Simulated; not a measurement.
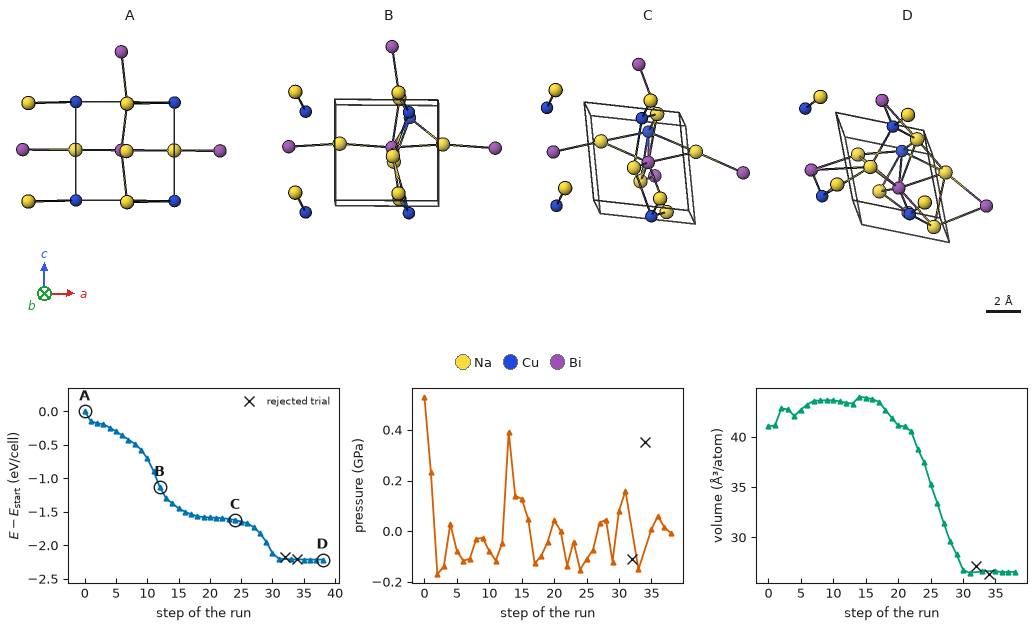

Frames of a relaxation of crystalline Na3CuBi (built on the cubic perovskite type) (coarse preliminary run), marked on the history of the run. A ball-and-stick model of the cell of the calculation, seen along the b axis.

These are results of DFT PBE, scalar-relativistic, plane waves, PAW, not measurements. Settings: plane-wave cutoff 420 eV; k-point mesh 4 × 4 × 4; occupations gaussian; smearing width 0.1 eV; no spin polarisation; cell and atoms relaxed; force threshold 0.015 eV/Å; at most 120 steps.

**What happens along the run?**

The run was cut off at its time limit before the program reported convergence, but its last step already meets the force threshold: the largest component is 0.0034 eV/Å against 0.015 eV/Å. The pressure is within 0.01 GPa of its target. After 36 accepted moves (38 points after the start) the energy has fallen by 2.212 eV per cell of the calculation. Largest force component: 1 eV/Å at the start, 0.0034 eV/Å at the end. The pressure goes from 0.53 to −0.01 GPa. The line search rejected the trial steps at points 32, 34 of the run, counted from 0. The Cu atom moves most relative to the cell: 1.97 Å roughly along [−3 −1 0]. Largest moves by element: Cu 1.97 Å, Na 1.87 Å, Bi 0.94 Å. Cell: a 5.869 → 5.362 Å (−8.6 %), b 5.977 → 5.746 Å (−3.9 %), c 5.854 → 5.509 Å (−5.9 %), α 90.7° → 121.1°, β 90.4° → 113.6°, γ 88.3° → 74.5°. Volume −35.3 %. Near-neighbour distances that change, for instance: Cu–Na 7.210 → 2.910 Å, Na–Na 7.084 → 3.168 Å, Bi–Na 6.310 → 3.365 Å, Bi–Na 6.795 → 3.942 Å. New near contacts form, among them: Bi–Cu (5.15 → 2.71 Å), Bi–Na (6.31 → 3.36 Å), Cu–Na (4.02 → 3.15 Å), Cu–Na (4.06 → 2.94 Å). Among the angles between lasting bonds that change: Na–Bi–Na 96.7° → 156.2°, Bi–Na–Bi 172.2° → 112.8°, Na–Bi–Na 172.2° → 112.8°. The space group stays P1 (No. 1). Cost: 25 min on 1 thread of Arm Neoverse V1, on a shared host, peak memory 0.66 GiB. From step 0 to 12: the Cu atom moves most (1.98 Å), volume +5.7 %, energy −1.129 eV per cell of the calculation. From step 12 to 24: a Na atom moves most (1.08 Å), volume −13.6 %, energy −0.491 eV per cell of the calculation. From step 24 to 38: a Na atom moves most (1.10 Å), volume −29.1 %, energy −0.592 eV per cell of the calculation.
